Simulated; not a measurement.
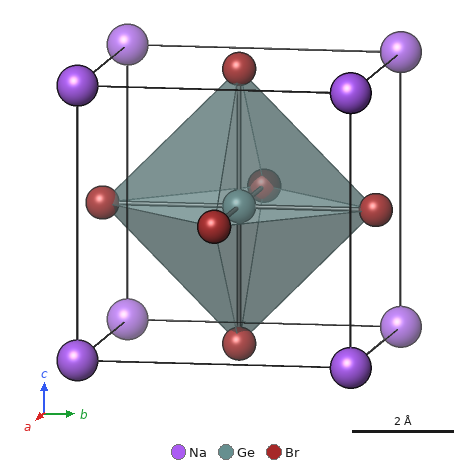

Structure drawing (polyhedral), viewed slightly off an axis. The parallelepiped is the conventional unit cell.

NaGeBr₃, cubic perovskite, space group Pm-3m (No. 221), a = 5.555 Å, b = 5.555 Å, c = 5.555 Å, α = 90.00°, β = 90.00°, γ = 90.00°. Source of the structure: a structure type filled with these elements by a generator (whether the compound takes this form wasn't checked). The cell was then strained or its atoms displaced on purpose. A calculation with the program used it as input.

This one geometry was computed with an electronic-structure code (DFT, plane waves, PAW) at three levels of theory: r2SCAN, PBE and HSE06. It was relaxed with r2SCAN and then strained.

> How does the band gap change with the level of theory?

PBE: a gap of 0.64 eV, direct; r2SCAN: a gap of 0.76 eV, direct; HSE06: a gap of 1.11 eV, direct.

> Collect the results in a table.

| level | cutoff (eV) | k-mesh of the run's cell | gap (eV) | pressure (GPa) |
| --- | --- | --- | --- | --- |
| r2SCAN | 500 | 6×6×6 | 0.76 | -1.2 |
| PBE | 420 | 6×6×6 | 0.64 | -0.6 |
| HSE06 | 420 | 4×4×4 | 1.11 | -0.8 |

Gaps are taken on the k-mesh, the band path or extra points of each run.

Wall time of the runs with 5 atoms in the input: PBE single point, 1.5 s; r2SCAN single point, 3.9 s; HSE06 single point, 38 s. They ran on 4 threads of Arm Neoverse V2. The times give a sense of scale, and aren't a controlled comparison. The hosts were shared with other jobs. The program was a development build.
